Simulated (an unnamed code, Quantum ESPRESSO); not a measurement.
# Ballistic transmission: Sb chain with one C atom in line, part 2 of 4

How well does the junction conduct in the ballistic limit? It is: Sb chain with one C atom in line.

Quantum ESPRESSO 7.5; plane-wave DFT, PBEsol, GBRV ultrasoft pseudopotentials; cross-check by the unnamed code with PAW datasets.

So far. Step 2 (SCF with pw.x): The run needed 17 iterations to bring the estimated error under 1e-07 Ry; the largest force on any atom, held or free, is 0.84 eV/Å.

## (3) The open system

Level of this step: transmission by pwcond, lead and junction from one cell; plane-wave DFT, PBEsol, GBRV ultrasoft pseudopotentials (Quantum ESPRESSO).

prefixt takes both regions from one run: the lead from 0 to bdl, the scattering region from bdl to bds (units of alat). ikind = 1 puts the same lead on both sides. The program's T_tot counts both spins in a run without spin; the tables below give T per spin.

cond.in reads:

```
&inputcond
  outdir = './out'
  prefixt = 'scf'
  tran_file = 'cond.dat'
  bdl = 0.7333333333
  bds = 3.0920000000
  ikind = 1
  ewind = 4.0
  epsproj = 1e-05
  nz1 = 7
  energy0 = 2.0
  denergy = -0.1
/
1
  0.00000000 0.00000000 1.00000000
41
```

Run with:

```bash
$ OMP_NUM_THREADS=1 mpirun -n 2 pwcond.x -in cond.in > cond.out
```

The log of the run:

```text
[banner, memory and clock lines left out]
Program PWCOND v.7.5 starts

          URL

     ./out/scf.save/

     IMPORTANT: XC functional enforced from input :
     Exchange-correlation= PBESOL
                           (   1   4  10   8   0   0   0)
     Any further DFT definition will be discarded
     Please, verify this is what you really want

     negative rho (up, down):  1.757E-04 0.000E+00
     Reading collected, re-writing distributed wavefunctions

===== INPUT FILE containing all the regions =====

     GEOMETRY:

     lattice parameter (alat)  =      14.1729  a.u.
     the volume                =    8802.7806 (a.u.)^3
     the cross section         =     200.8724 (a.u.)^2
     l of the unit cell        =       3.0920 (alat)
     number of atoms/cell      =            9
     number of atomic types    =            2

     crystal axes: (cart. coord. in units of alat)
               a(1) = (  1.0000  0.0000  0.0000 )
               a(2) = (  0.0000  1.0000  0.0000 )
               a(3) = (  0.0000  0.0000  3.0920 )

   Cartesian axes

     site n.     atom                  positions (alat units)
          1        Sb     tau(  1)=(  0.5000  0.5000  3.0920  )
          2        Sb     tau(  2)=(  0.5000  0.5000  0.3667  )
          3        Sb     tau(  3)=(  0.5000  0.5000  0.7333  )
          4        Sb     tau(  4)=(  0.5000  0.5000  1.1000  )
          5        C      tau(  5)=(  0.5000  0.5000  1.3627  )
          6        Sb     tau(  6)=(  0.5000  0.5000  1.6253  )
          7        Sb     tau(  7)=(  0.5000  0.5000  1.9920  )
          8        Sb     tau(  8)=(  0.5000  0.5000  2.3587  )
          9        Sb     tau(  9)=(  0.5000  0.5000  2.7253  )

     nr1s                      =           54
     nr2s                      =           54
     nr3s                      =          180
     nr1sx                     =           54
     nr2sx                     =           54
     nr3sx                     =          180
     nr1                       =           60
     nr2                       =           60
     nr3                       =          192
     nr1x                      =           60
     nr2x                      =           60
     nr3x                      =          192

 _______________________________
  Radii of nonlocal spheres:

     type       ibeta     ang. mom.          radius (alat units)
       Sb         1         0                    0.1484
       Sb         2         0                    0.1484
       Sb         3         1                    0.1484
       Sb         4         1                    0.1484
       Sb         5         2                    0.1484
       Sb         6         2                    0.1484
       C          1         0                    0.0930
       C          2         0                    0.0930
       C          3         1                    0.0930
       C          4         1                    0.0930
----- General information -----

--- T calc. with identical leads (ikind=1) ---

     nrx                       =           54
     nry                       =           54
     nz1                       =            7

     energy0               =         2.0E+00
     denergy               =        -1.0E-01
     nenergy               =         41
     ecut2d                =         3.4E+01
     ewind                 =         4.0E+00
     epsproj               =         1.0E-05

     number of k_|| points=    1
                       cryst. coord.
        k(    1) = (   0.0000000   0.0000000), wk =   1.0000000
----- Information about left/right lead -----

     nocros                   =           18
     noins                    =           18
     norb                     =           54
     norbf                    =          134
     nrz                      =           43

      iorb      type   ibeta   ang. mom.   m       position (alat)
        1        1       1        0        1   taunew(   1)=(  0.5000  0.5000  0.0000)
        2        1       2        0        1   taunew(   2)=(  0.5000  0.5000  0.0000)
        3        1       3        1        1   taunew(   3)=(  0.5000  0.5000  0.0000)
        4        1       3        1        2   taunew(   4)=(  0.5000  0.5000  0.0000)
        5        1       3        1        3   taunew(   5)=(  0.5000  0.5000  0.0000)
        6        1       4        1        1   taunew(   6)=(  0.5000  0.5000  0.0000)
        7        1       4        1        2   taunew(   7)=(  0.5000  0.5000  0.0000)
        8        1       4        1        3   taunew(   8)=(  0.5000  0.5000  0.0000)
        9        1       5        2        1   taunew(   9)=(  0.5000  0.5000  0.0000)
       10        1       5        2        2   taunew(  10)=(  0.5000  0.5000  0.0000)
       11        1       5        2        3   taunew(  11)=(  0.5000  0.5000  0.0000)
       12        1       5        2        4   taunew(  12)=(  0.5000  0.5000  0.0000)
       13        1       5        2        5   taunew(  13)=(  0.5000  0.5000  0.0000)
       14        1       6        2        1   taunew(  14)=(  0.5000  0.5000  0.0000)
       15        1       6        2        2   taunew(  15)=(  0.5000  0.5000  0.0000)
       16        1       6        2        3   taunew(  16)=(  0.5000  0.5000  0.0000)
       17        1       6        2        4   taunew(  17)=(  0.5000  0.5000  0.0000)
       18        1       6        2        5   taunew(  18)=(  0.5000  0.5000  0.0000)
       19        1       1        0        1   taunew(  19)=(  0.5000  0.5000  0.3667)
       20        1       2        0        1   taunew(  20)=(  0.5000  0.5000  0.3667)
       21        1       3        1        1   taunew(  21)=(  0.5000  0.5000  0.3667)
       22        1       3        1        2   taunew(  22)=(  0.5000  0.5000  0.3667)
       23        1       3        1        3   taunew(  23)=(  0.5000  0.5000  0.3667)
       24        1       4        1        1   taunew(  24)=(  0.5000  0.5000  0.3667)
       25        1       4        1        2   taunew(  25)=(  0.5000  0.5000  0.3667)
       26        1       4        1        3   taunew(  26)=(  0.5000  0.5000  0.3667)
       27        1       5        2        1   taunew(  27)=(  0.5000  0.5000  0.3667)
       28        1       5        2        2   taunew(  28)=(  0.5000  0.5000  0.3667)
       29        1       5        2        3   taunew(  29)=(  0.5000  0.5000  0.3667)
       30        1       5        2        4   taunew(  30)=(  0.5000  0.5000  0.3667)
       31        1       5        2        5   taunew(  31)=(  0.5000  0.5000  0.3667)
       32        1       6        2        1   taunew(  32)=(  0.5000  0.5000  0.3667)
[...]
120        1       3        1        2   taunew( 120)=(  0.5000  0.5000  2.3587)
      121        1       3        1        3   taunew( 121)=(  0.5000  0.5000  2.3587)
      122        1       4        1        1   taunew( 122)=(  0.5000  0.5000  2.3587)
      123        1       4        1        2   taunew( 123)=(  0.5000  0.5000  2.3587)
      124        1       4        1        3   taunew( 124)=(  0.5000  0.5000  2.3587)
      125        1       5        2        1   taunew( 125)=(  0.5000  0.5000  2.3587)
      126        1       5        2        2   taunew( 126)=(  0.5000  0.5000  2.3587)
      127        1       5        2        3   taunew( 127)=(  0.5000  0.5000  2.3587)
      128        1       5        2        4   taunew( 128)=(  0.5000  0.5000  2.3587)
      129        1       5        2        5   taunew( 129)=(  0.5000  0.5000  2.3587)
      130        1       6        2        1   taunew( 130)=(  0.5000  0.5000  2.3587)
      131        1       6        2        2   taunew( 131)=(  0.5000  0.5000  2.3587)
      132        1       6        2        3   taunew( 132)=(  0.5000  0.5000  2.3587)
      133        1       6        2        4   taunew( 133)=(  0.5000  0.5000  2.3587)
      134        1       6        2        5   taunew( 134)=(  0.5000  0.5000  2.3587)
 ngper, shell number =          545          70
 ngper, n2d =          545         144
---  E-Ef =    2.0000000  k =    0.0000000   0.0000000
---  ie =          1  ik =          1
 Nchannels of the left tip =            3
 Right moving states:
   k1(2pi/a)   k2(2pi/a)   E-Ef (eV)
  -0.0620657   0.0000022   2.0000000
  -0.0620657   0.0000022   2.0000000
   0.4886149   0.0000054   2.0000000
 Left moving states:
   k1(2pi/a)   k2(2pi/a)   E-Ef (eV)
   0.0620657   0.0000022   2.0000000
   0.0620657   0.0000022   2.0000000
  -0.4886149   0.0000054   2.0000000

 to transmit
 Band j to band i transmissions and reflections:
    j         i     |T_ij|^2    |R_ij|^2

    1 -->     1     0.22054     0.43290
    1 -->     2     0.00000     0.34657
    1 -->     3     0.00000     0.00000
   Total T_j, R_j =    0.22054  0.77946

    2 -->     1     0.00000     0.34657
    2 -->     2     0.22054     0.43290
    2 -->     3     0.00000     0.00000
   Total T_j, R_j =    0.22054  0.77946

    3 -->     1     0.00000     0.00000
    3 -->     2     0.00000     0.00000
    3 -->     3     0.47183     0.52817
   Total T_j, R_j =    0.47183  0.52817

E-Ef(ev), T(x2 spins) =    2.0000000   1.8257998
---  E-Ef =    1.9000000  k =    0.0000000   0.0000000
---  ie =          2  ik =          1
 Nchannels of the left tip =            3
 Right moving states:
   k1(2pi/a)   k2(2pi/a)   E-Ef (eV)
  -0.0954977   0.0000022   1.9000000
  -0.0954977   0.0000022   1.9000000
   0.4822569   0.0000054   1.9000000
 Left moving states:
   k1(2pi/a)   k2(2pi/a)   E-Ef (eV)
   0.0954977   0.0000022   1.9000000
   0.0954977   0.0000022   1.9000000
  -0.4822569   0.0000054   1.9000000

 to transmit
 Band j to band i transmissions and reflections:
    j         i     |T_ij|^2    |R_ij|^2

    1 -->     1     0.43029     0.39457
    1 -->     2     0.00000     0.17514
    1 -->     3     0.00000     0.00000
   Total T_j, R_j =    0.43029  0.56971

    2 -->     1     0.00000     0.17514
    2 -->     2     0.43029     0.39457
    2 -->     3     0.00000     0.00000
   Total T_j, R_j =    0.43029  0.56971

    3 -->     1     0.00000     0.00000
    3 -->     2     0.00000     0.00000
    3 -->     3     0.47603     0.52397
   Total T_j, R_j =    0.47603  0.52397

E-Ef(ev), T(x2 spins) =    1.9000000   2.6732311
---  E-Ef =    1.8000000  k =    0.0000000   0.0000000
---  ie =          3  ik =          1
 Nchannels of the left tip =            3
 Right moving states:
   k1(2pi/a)   k2(2pi/a)   E-Ef (eV)
  -0.1214345   0.0000022   1.8000000
  -0.1214345   0.0000022   1.8000000
   0.4758947   0.0000054   1.8000000
 Left moving states:
   k1(2pi/a)   k2(2pi/a)   E-Ef (eV)
   0.1214345   0.0000022   1.8000000
   0.1214345   0.0000022   1.8000000
  -0.4758947   0.0000054   1.8000000

 to transmit
 Band j to band i transmissions and reflections:
    j         i     |T_ij|^2    |R_ij|^2

    1 -->     1     0.58154     0.27446
    1 -->     2     0.00000     0.14399
    1 -->     3     0.00000     0.00000
   Total T_j, R_j =    0.58154  0.41846

    2 -->     1     0.00000     0.14399
    2 -->     2     0.58154     0.27446
    2 -->     3     0.00000     0.00000
   Total T_j, R_j =    0.58154  0.41846

    3 -->     1     0.00000     0.00000
    3 -->     2     0.00000     0.00000
    3 -->     3     0.47922     0.52078
   Total T_j, R_j =    0.47922  0.52078

E-Ef(ev), T(x2 spins) =    1.8000000   3.2846069
[... further energies and points left out ...]
---  E-Ef =   -1.8000000  k =    0.0000000   0.0000000
---  ie =         39  ik =          1
 Nchannels of the left tip =            1
 Right moving states:
   k1(2pi/a)   k2(2pi/a)   E-Ef (eV)
   0.2281688   0.0000054  -1.8000000
 Left moving states:
   k1(2pi/a)   k2(2pi/a)   E-Ef (eV)
  -0.2281688   0.0000054  -1.8000000

 to transmit
 Band j to band i transmissions and reflections:
    j         i     |T_ij|^2    |R_ij|^2

    1 -->     1     0.53463     0.46537
   Total T_j, R_j =    0.53463  0.46537

E-Ef(ev), T(x2 spins) =   -1.8000000   1.0692508
---  E-Ef =   -1.9000000  k =    0.0000000   0.0000000
---  ie =         40  ik =          1
 Nchannels of the left tip =            1
 Right moving states:
   k1(2pi/a)   k2(2pi/a)   E-Ef (eV)
   0.2204646   0.0000054  -1.9000000
 Left moving states:
   k1(2pi/a)   k2(2pi/a)   E-Ef (eV)
  -0.2204646   0.0000054  -1.9000000

 to transmit
 Band j to band i transmissions and reflections:
    j         i     |T_ij|^2    |R_ij|^2

    1 -->     1     0.53711     0.46289
   Total T_j, R_j =    0.53711  0.46289

E-Ef(ev), T(x2 spins) =   -1.9000000   1.0742226
---  E-Ef =   -2.0000000  k =    0.0000000   0.0000000
---  ie =         41  ik =          1
 Nchannels of the left tip =            1
 Right moving states:
   k1(2pi/a)   k2(2pi/a)   E-Ef (eV)
   0.2126867   0.0000054  -2.0000000
 Left moving states:
   k1(2pi/a)   k2(2pi/a)   E-Ef (eV)
  -0.2126867   0.0000054  -2.0000000

 to transmit
 Band j to band i transmissions and reflections:
    j         i     |T_ij|^2    |R_ij|^2

    1 -->     1     0.53974     0.46026
   Total T_j, R_j =    0.53974  0.46026

E-Ef(ev), T(x2 spins) =   -2.0000000   1.0794832
   T_tot     2.00000      0.18258E+01
   T_tot     1.90000      0.26732E+01
   T_tot     1.80000      0.32846E+01
   T_tot     1.70000      0.37315E+01
   T_tot     1.60000      0.40613E+01
   T_tot     1.50000      0.43072E+01
   T_tot     1.40000      0.44927E+01
   T_tot     1.30000      0.46341E+01
   T_tot     1.20000      0.47430E+01
   T_tot     1.10000      0.48273E+01
   T_tot     1.00000      0.48922E+01
   T_tot     0.90000      0.49414E+01
   T_tot     0.80000      0.49772E+01
   T_tot     0.70000      0.50016E+01
   T_tot     0.60000      0.50162E+01
   T_tot     0.50000      0.50223E+01
   T_tot     0.40000      0.50214E+01
   T_tot     0.30000      0.50146E+01
   T_tot     0.20000      0.50027E+01
   T_tot     0.10000      0.49861E+01
   T_tot    -0.00000      0.49649E+01
   T_tot    -0.10000      0.49404E+01
   T_tot    -0.20000      0.49319E+01
   T_tot    -0.30000      0.47938E+01
   T_tot    -0.40000      0.47622E+01
   T_tot    -0.50000      0.46957E+01
   T_tot    -0.60000      0.46132E+01
   T_tot    -0.70000      0.45156E+01
   T_tot    -0.80000      0.44000E+01
   T_tot    -0.90000      0.42576E+01
   T_tot    -1.00000      0.40706E+01
   T_tot    -1.10000      0.38103E+01
   T_tot    -1.20000      0.34422E+01
   T_tot    -1.30000      0.29377E+01
   T_tot    -1.40000      0.22733E+01
   T_tot    -1.50000      0.12958E+01
   T_tot    -1.60000      0.10604E+01
   T_tot    -1.70000      0.10646E+01
   T_tot    -1.80000      0.10693E+01
   T_tot    -1.90000      0.10742E+01
   T_tot    -2.00000      0.10795E+01

Note: The following floating-point exceptions are signalling: IEEE_UNDERFLOW_FLAG
Note: The following floating-point exceptions are signalling: IEEE_UNDERFLOW_FLAG
```

Read from the output:

- lead channels at the Fermi level, one spin: 3
- transmission at the Fermi level, one spin: 2.482
- conductance: 2.482 G₀

Per spin. The open channels by energy, zero at the Fermi level:

```
energy (eV)  open channels
      -2.00              1
      -1.80              1
      -1.50              3
      -1.30              3
      -1.10              3
      -0.80              3
      -0.60              3
      -0.40              3
      -0.10              3
       0.00              3
       0.10              3
       0.40              3
       0.60              3
       0.80              3
       1.10              3
       1.30              3
       1.50              3
       1.80              3
       2.00              3
```

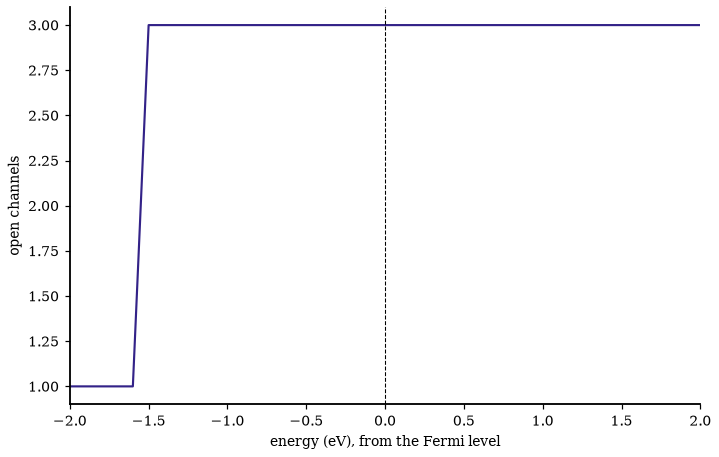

Open channels against energy.

Per spin. Table of transmission by energy, zero at the Fermi level:

```
energy (eV)  transmission
      -2.00         0.540
      -1.70         0.532
      -1.40          1.14
      -1.10          1.91
      -0.80          2.20
      -0.50          2.35
      -0.20          2.47
       0.00          2.48
       0.20          2.50
       0.50          2.51
       0.80          2.49
       1.10          2.41
       1.40          2.25
       1.70          1.87
       2.00         0.913
```

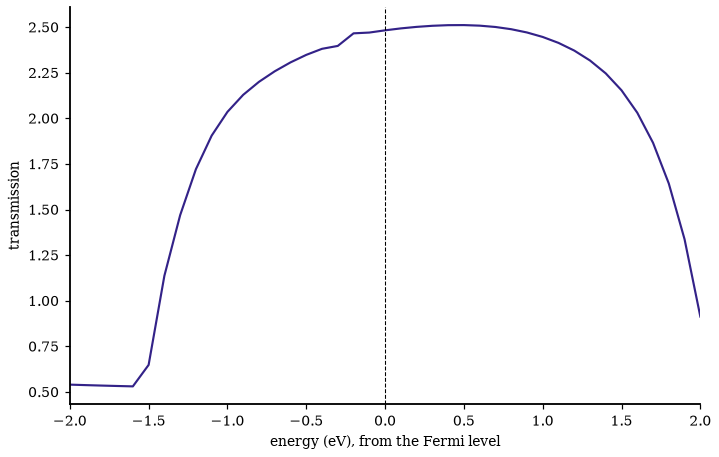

Transmission, plotted against energy.

At no point does T exceed the number of channels.

(Continued in part 3 of 4.)

[Logs are printed without paths, hosts, clocks, repeated set-up lines and the standing remarks that a program may print on its own settings, such as how far it seeks lower states.]

[Hosts, paths, dates, database ids (printed as entryN), source tags and the programs' standing remarks are cut or masked in the printed files.]

[Maps of the electrostatic potential energy from the unnamed code leave out the sawtooth potential of an applied field or a dipole correction, so their vacuum need not be flat; planar profiles and work functions include it.]
